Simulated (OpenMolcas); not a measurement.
Single-point calculation of Si$_{2}$H$_{6}$O (charge +1) (part 1 of 2)

- system: Si$_{2}$H$_{6}$O, charge +1, multiplicity 2
- method: HF/3-21G, UHF (OpenMolcas 26.06)

The geometry is that of the parent species in another charge or spin state. The geometry comes from this level: PBE0-D4/def2-TZVP.

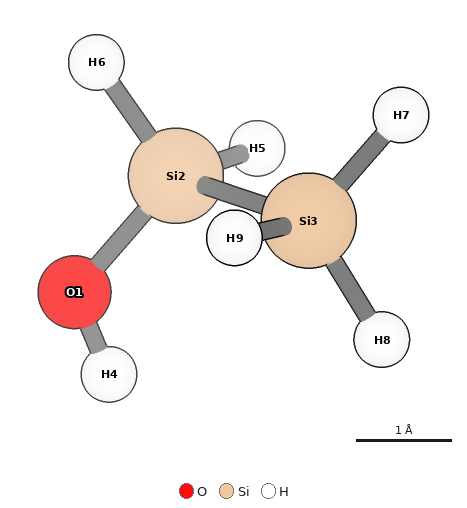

*The structure as given in the input (ball-and-stick view, seen at a tilt; atoms are numbered from 1 in the order of the input).*

Bond lengths as drawn: H–O 0.96 Å, H–Si 1.48 to 1.49 Å, O–Si 1.65 Å and Si–Si 2.35 Å.

### Input file
```
&GATEWAY
BasLib=$CurrDir
Coord
9
angstrom
O       -1.609000       1.039900      -0.762000
Si       0.004800       0.933100      -0.415900
Si       0.544200      -1.038400       0.738600
H       -1.996600       0.341400      -1.290800
H        0.830600       0.994500      -1.657800
H        0.311400       2.125200       0.413000
H        2.012900      -1.104800       0.974500
H        0.146200      -2.228200      -0.066200
H       -0.156000      -1.109100       2.049500
Basis=3-21G
Group=NoSym
&SEWARD
&SCF
UHF
Charge=1
Spin=2
Thresholds=1e-10 1e-07 1e-07 1e-05
PrOrbitals=1 1
```

Launched with:
```bash
export MOLCAS_MEM=1860
pymolcas test.inp > test.log
```

### Log
```
--- Start Module: gateway ---

                                              &GATEWAY

                       available to each process: 1.9 GB of memory, 1 thread

 Basis Set     1 Label: O.3-21G
 Basis set is read from library:.
 basistype.tbl is not found

 Basis Set     2 Label: SI.3-21G
 Basis set is read from library:.
 basistype.tbl is not found

 Basis Set     3 Label: H.3-21G
 Basis set is read from library:.
 basistype.tbl is not found

++    Symmetry information:
      ---------------------

                    Character Table for C1

                             E
                    a        1  x, y, xy, Rz, z, xz, Ry, yz, Rx, I
--

++    Basis set information:
      ----------------------

      Basis set label: O.3-21G.........

      Electronic valence basis set:
      ------------------
      Associated Effective Charge   8.000000 au
      Associated Actual Charge      8.000000 au
      Nuclear Model: Point charge

      Shell  nPrim  nBasis  Cartesian Spherical Contaminant
         s       6       3        X
         p       3       2        X

      Basis set label: SI.3-21G.........

      Electronic valence basis set:
      ------------------
      Associated Effective Charge  14.000000 au
      Associated Actual Charge     14.000000 au
      Nuclear Model: Point charge

      Shell  nPrim  nBasis  Cartesian Spherical Contaminant
         s       9       4        X
         p       6       3        X

      Basis set label: H.3-21G.........

      Electronic valence basis set:
      ------------------
      Associated Effective Charge   1.000000 au
      Associated Actual Charge      1.000000 au
      Nuclear Model: Point charge

      Shell  nPrim  nBasis  Cartesian Spherical Contaminant
         s       3       2        X
--

++    Molecular structure info:
      -------------------------

                    ************************************************
                    **** Cartesian Coordinates / bohr, angstrom ****
                    ************************************************

     Center  Label                x              y              z                     x              y              z
        1      O1              -3.040569       1.965126      -1.439971             -1.609000       1.039900      -0.762000
        2      SI2              0.009071       1.763303      -0.785937              0.004800       0.933100      -0.415900
        3      SI3              1.028389      -1.962292       1.395752              0.544200      -1.038400       0.738600
        4      H4              -3.773027       0.645152      -2.439258             -1.996600       0.341400      -1.290800
        5      H5               1.569607       1.879333      -3.132788              0.830600       0.994500      -1.657800
        6      H6               0.588461       4.016046       0.780457              0.311400       2.125200       0.413000
        7      H7               3.803830      -2.087769       1.841538              2.012900      -1.104800       0.974500
        8      H8               0.276278      -4.210688      -0.125100              0.146200      -2.228200      -0.066200
        9      H9              -0.294797      -2.095895       3.872994             -0.156000      -1.109100       2.049500

                    ***************************************
                    *    InterNuclear Distances / bohr    *
                    ***************************************

               1 O1            2 SI2           3 SI3           4 H4            5 H5            6 H6
    1 O1       0.000000
    2 SI2      3.125508        0.000000
    3 SI3      6.326323        4.436083        0.000000
    4 H4       1.810359        4.276447        6.675303        0.000000
    5 H5       4.911895        2.820717        5.963109        5.527017        0.000000
    6 H6       4.722969        2.804306        6.025997        6.383735        4.565268        0.000000
    7 H7       8.604654        6.011205        2.813813        9.121559        6.743410        6.980047
    8 H8       7.132394        6.016367        2.816726        6.732859        6.914278        8.282309
    9 H9       7.229022        6.057342        2.811654        7.710769        8.267975        6.906501

               7 H7            8 H8            9 H9
    7 H7       0.000000
    8 H8       4.562682        0.000000
    9 H9       4.574453        4.558862        0.000000

                    *******************************************
                    *    InterNuclear Distances / angstrom    *
                    *******************************************

               1 O1            2 SI2           3 SI3           4 H4            5 H5            6 H6
    1 O1       0.000000
    2 SI2      1.653947        0.000000
    3 SI3      3.347746        2.347474        0.000000
    4 H4       0.958001        2.262998        3.532418        0.000000
    5 H5       2.599263        1.492659        3.155541        2.924772        0.000000
    6 H6       2.499287        1.483975        3.188820        3.378127        2.415836        0.000000
    7 H7       4.553387        3.180993        1.489006        4.826921        3.568459        3.693682
    8 H8       3.774300        3.183725        1.490547        3.562875        3.658878        4.382809
    9 H9       3.825434        3.205407        1.487863        4.080363        4.375224        3.654763

               7 H7            8 H8            9 H9
    7 H7       0.000000
    8 H8       2.414467        0.000000
    9 H9       2.420696        2.412446        0.000000

                    **************************************
                    *    Valence Bond Angles / degree    *
                    **************************************
                          Atom centers                 Phi
                      5 H5       2 SI2      6 H6       108.50
                      7 H7       3 SI3      8 H8       108.26
                      7 H7       3 SI3      9 H9       108.81
                      8 H8       3 SI3      9 H9       108.19
--

            Nuclear Potential Energy            152.93487334 au

--- Stop Module: gateway /rc=_RC_ALL_IS_WELL_ ---

--- Start Module: seward ---

                                              &SEWARD

                       available to each process: 1.9 GB of memory, 1 thread

               SEWARD will generate:
                  Multipole Moment integrals up to order  2
                  Kinetic Energy integrals
                  Nuclear Attraction integrals (point charge)
                  One-Electron Hamiltonian integrals
                  Velocity integrals
                  Orbital angular momentum around ( -0.2234   0.3077  -0.0663 )
                  Velocity quadrupole around ( -0.2234   0.3077  -0.0663 )
                  Two-Electron Repulsion integrals

                   Integrals are discarded if absolute value <: 1.00E-14
                   Integral cutoff threshold is set to       <: 1.00E-16

            Nuclear Potential Energy            152.93487334 au

      Basis set specifications :
      Symmetry species         a
      Basis functions           47

--- Stop Module: seward /rc=_RC_ALL_IS_WELL_ ---
--- Module seward spent 1 second ---

--- Start Module: scf ---

                                                &SCF

                       available to each process: 1.9 GB of memory, 1 thread

++    Input section:
      --------------

      Header of the integral files:

      Cartesian coordinates in angstrom:
      -----------------------------------------------------
      No.  Label        X            Y            Z
      -----------------------------------------------------
       1   O1        -1.60900000   1.03990000  -0.76200000
       2   SI2        0.00480000   0.93310000  -0.41590000
       3   SI3        0.54420000  -1.03840000   0.73860000
       4   H4        -1.99660000   0.34140000  -1.29080000
       5   H5         0.83060000   0.99450000  -1.65780000
       6   H6         0.31140000   2.12520000   0.41300000
       7   H7         2.01290000  -1.10480000   0.97450000
       8   H8         0.14620000  -2.22820000  -0.06620000
       9   H9        -0.15600000  -1.10910000   2.04950000
      -----------------------------------------------------
      Nuclear repulsion energy =  152.93487334
--

++    Orbital specifications:
      -----------------------

      Symmetry species               1
                                     a
      Frozen orbitals                0
      Start temperature = 0.500
      End temperature   = 0.010
      Temperature Factor= 0.460
      Deleted orbitals               0
      Total number of orbitals      47
      Number of basis functions     47
--

      Molecular charge                           1.000

++    Optimization specifications:
      ----------------------------

      SCF Algorithm: Conventional USCF
      D(i)-D(i-1) density differences are used
      Number of density matrices in core                 5
      Maximum number of NDDO SCF iterations            400
      Maximum number of HF SCF iterations              400
      Threshold for SCF energy change             1.00E-10
      Threshold for density matrix                1.00E-07
      Threshold for Fock matrix                   1.00E-07
      Threshold for linear dependence             1.00E-09
      Threshold at which DIIS is turned on        1.50E-01
      Maximum depth in the DIIS procedure                5
      Maximum depth in the BFGS Hessian update          30
      Threshold at which QNR/C2DIIS is turned on  7.50E-02
      Threshold for Norm(delta) (QNR/C2DIIS)      1.00E-05
      All orbitals punched on: UHFORB
--

      Input vectors read from INPORB
      Orbital file label: *Guess orbitals

++ Convergence information
                               UHF SCF        iterations: Energy and convergence statistics

Iter     Tot. SCF        One-elec.       Two-elec.     Energy      Max Dij or  Max Fij      DNorm      TNorm      AccCon     Time
         Energy          Energy          Energy        Change      Delta Norm                                                in Sec.
   1  -646.998969279 -1190.719458270   390.785615654   0.00E+00    1.63E-01*   3.10E-01*    9.39E+00   1.25E+02   None         0.
   2  -648.980305735 -1199.018014109   397.102835037  -1.98E+00*   5.70E-01*   4.53E-01*    6.59E+00   1.26E+02   EDIIS        0.
   3  -647.391643034 -1188.233816942   387.907300570   1.59E+00*   6.07E-02*   2.94E-01*    5.80E+00   1.24E+02   EDIIS        0.
   4  -652.100042324 -1201.486979444   396.452063782  -4.71E+00*   3.95E-01*   1.71E-01*    6.72E+00   1.26E+02   EDIIS        0.
   5  -652.140396346 -1197.095243739   392.019974056  -4.04E-02*   1.97E-01*   1.13E-01*    1.62E+00   1.25E+02   EDIIS        0.
   6  -652.356177466 -1199.229322550   393.938271746  -2.16E-01*   1.21E-01*   5.70E-02*    7.99E-01   1.25E+02   EDIIS        0.
   7  -652.363238312 -1198.936517044   393.638405394  -7.06E-03*   3.75E-02*   4.42E-02*    4.10E-01   1.25E+02   EDIIS        0.

       Fermi aufbau procedure completed!
      nOcc(alpha)=   21
      nOcc(beta) =   20
```

The OpenMolcas run behind this (9 atoms in its input) took 5.4 s of wall time on one thread of AMD EPYC 7R43 (Zen 3). The host was shared with other jobs.
